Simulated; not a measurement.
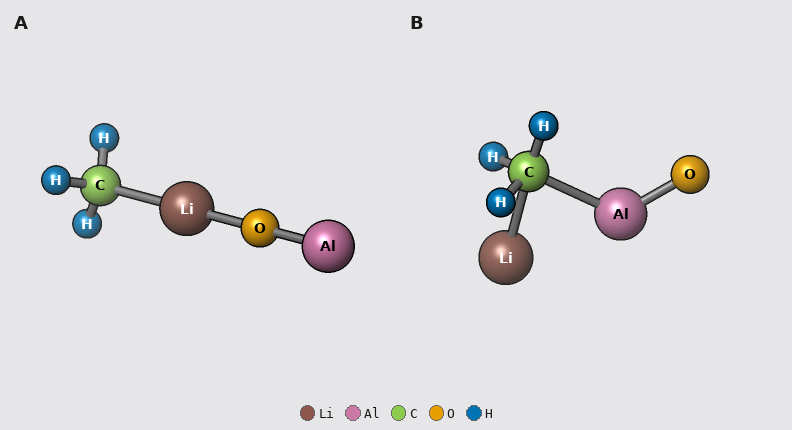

2 stationary structures of one formula. The species has charge −1 and is a spin singlet. Geometries: PBE0-D4/def2-TZVPD. Electronic energies: RHF-CCSD(T) (frozen core)/def2-TZVPPD, without zero-point energy. No frequency run is at hand to confirm each as a minimum. Each is one conformer, not always the lowest.

> Which is lowest in energy, and by how much?

A is lowest; B lies 46.4 kcal/mol above it (Cs).

Time and hardware: of two timed runs behind this (CCSD(T)/def2-TZVPPD), the shorter took 24 s of wall time and the longer 31 s, on 2 threads of Intel Xeon 6975P-C. Shared hosts; development build.
